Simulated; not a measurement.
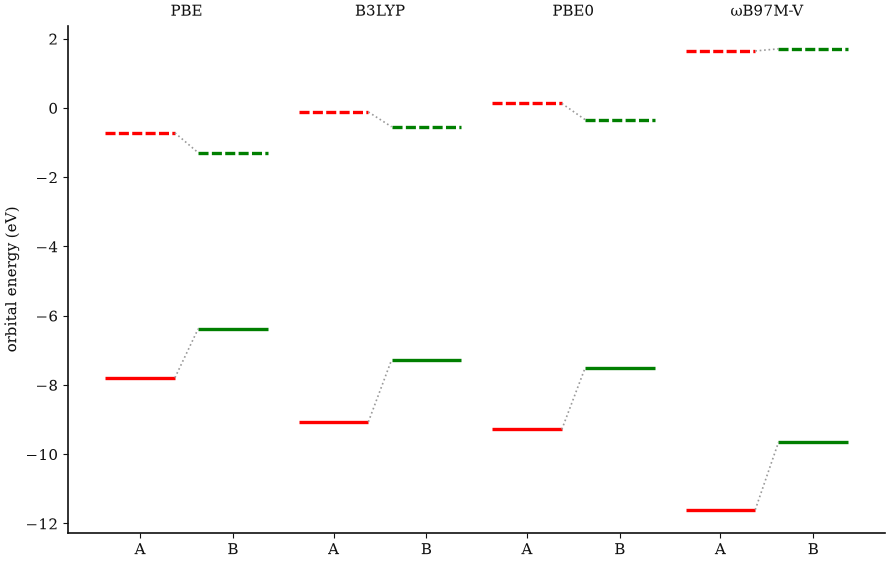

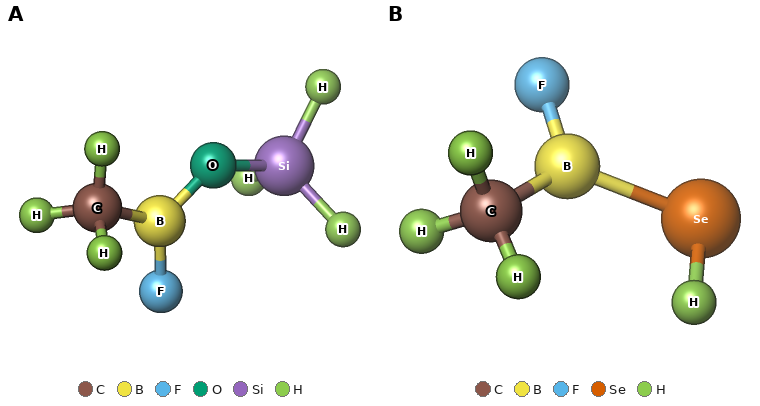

One change: A, CH₆BFOSi (SMILES CB(F)O[SiH3]), becomes B, CH₄BFSe (SMILES CB(F)[SeH]). SiH₃O (bound through O) on B is replaced by SeH. HOMO (solid) and LUMO (dashed) computed in def2-TZVPP at PBE0-D4/def2-TZVP geometries, both minima by their frequencies, gas phase. Empty levels above zero depend strongly on the basis.

What does the change do to HOMO and LUMO?

Answer. PBE: the HOMO rises by 1.41 eV, the LUMO falls by 0.57 eV, and the separation goes from 7.07 to 5.09 eV. B3LYP: the HOMO rises by 1.79 eV, the LUMO falls by 0.43 eV, and the separation goes from 8.95 to 6.73 eV. PBE0: the HOMO rises by 1.77 eV, the LUMO falls by 0.47 eV, and the separation goes from 9.41 to 7.17 eV. ωB97M-V: the HOMO rises by 1.95 eV, the LUMO rises by 0.06 eV, and the separation goes from 13.25 to 11.36 eV.

Do the functionals agree on the effect?

Answer. Not on every direction; the HOMO shift lies between 1.41 and 1.95 eV and the LUMO shift between −0.57 and 0.06 eV, while the separations themselves differ by up to 6.3 eV between functionals.

Caveats: one conformer of each flexible molecule.
